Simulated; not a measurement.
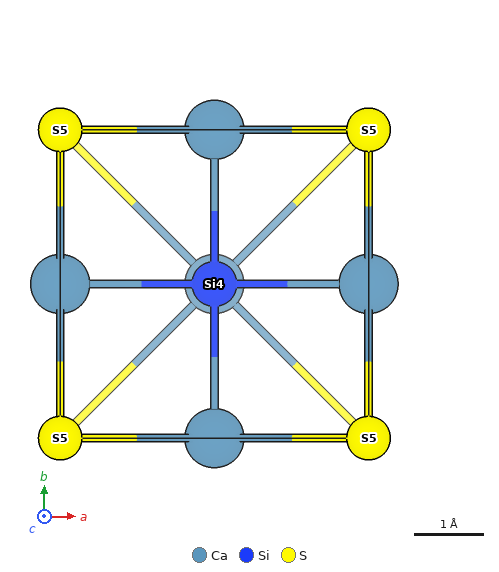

This is the input geometry for a relaxation of crystalline Ca₃SiS (a generated structure, set up in P4mm) (coarse preliminary run). Style: ball-and-stick. Shown: the cell of the calculation, along the c axis.

Method: DFT PBE, scalar-relativistic, plane waves, PAW.

Input file:
```yaml
crystal:
  lattice:
    - [4.49592896, 0.0, 0.0]
    - [0.0, 4.49592896, 0.0]
    - [0.0, 0.0, 4.78499579]
  atoms:
    - { symbol: Ca, position: [0.5, 0.5, 0.113] }
    - { symbol: Ca, position: [0.5, 0.0, 0.61500001] }
    - { symbol: Ca, position: [0.0, 0.5, 0.61500001] }
    - { symbol: Si, position: [0.5, 0.5, 0.53820002] }
    - { symbol: S, position: [0.0, 0.0, 0.0] }
basis:
  ecutwfc: 420
kpoints:
  mp_grid: { grid: [4, 4, 4] }
hamiltonian:
  xc: pbe
scf:
  occupations: { method: gaussian, width: 0.1 }
  lower_state_search: "off"
output:
  forces: true
  stress: true
  eigenvalues: true
relax:
  adjacent_minimum: "off"
  f_tol: 0.04
  max_steps: 70
  cell: { stress_tol: 0.4 }
```

Command:
```bash
dft run input.yaml --threads 1 --pin off --max-ram 2560MiB --backend cpu --events-out ev --progress --plain --runs-dir out
```

Question: Where does the relaxation end?

Answer: S5 moves most relative to the cell: 0.80 Å along −c. Largest moves by element: S 0.80 Å, Ca 0.33 Å, Si 0.21 Å. The drawn cell changes as follows: a = b 4.496 → 5.520 Å (+22.8 %), c 4.785 → 5.825 Å (+21.7 %); the volume changes by +83.5 %. Among the contacts that change: Ca1–Ca2 3.290 → 4.333 Å, Ca1–S5 3.225 → 4.137 Å, Ca1–Si4 2.035 → 2.774 Å, Ca2–Ca3 3.179 → 3.903 Å. Among the angles between lasting bonds that change: S5–Ca2–S5 101.3° → 136.0°, Ca2–S5–Ca2 101.3° → 136.0°, Ca2–S5–Ca3 66.3° → 81.9°. The space group stays P4mm (No. 99). After 9 accepted moves (11 points after the start) the energy has fallen by 7.888 eV per cell of the calculation. Largest force component: 8.1 eV/Å at the start, 0.028 eV/Å at the end. Pressure: 44.13 GPa at the start and −0.05 GPa at the end. The SCF was repeated twice at an unchanged geometry on a basis and grid sized afresh for the cell, which shifted the energy by 0.122 eV per cell of the calculation at most.

The structure at the end:

```
Ca Si S
1.0
     5.51953    0.00000    0.00000
     0.00000    5.51953    0.00000
     0.00000    0.00000    5.82528
Ca Si S
3 1 1
Direct
  0.50000 0.50000 0.09873
  0.50000 0.00000 0.67210
  0.00000 0.50000 0.67210
  0.50000 0.50000 0.57495
  0.00000 0.00000 0.86331
```

After the run, drawn alike:

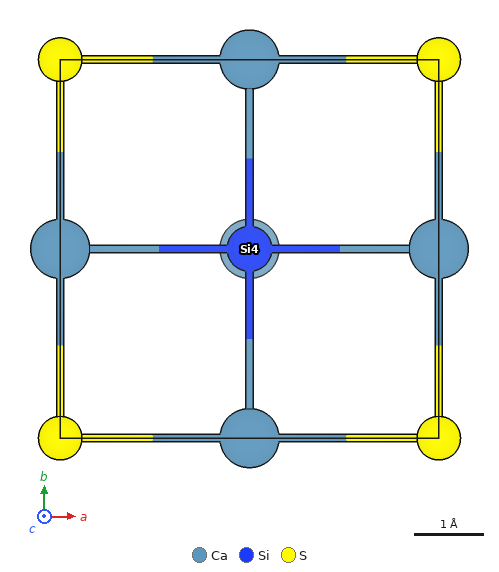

Cost: the PBE cell relaxation behind this (5 atoms in its input) took 47 s (wall time) on one thread of Intel Xeon Platinum 8375C (Ice Lake), with a peak memory of 0.46 GiB. The host was shared, and the program was a development build.
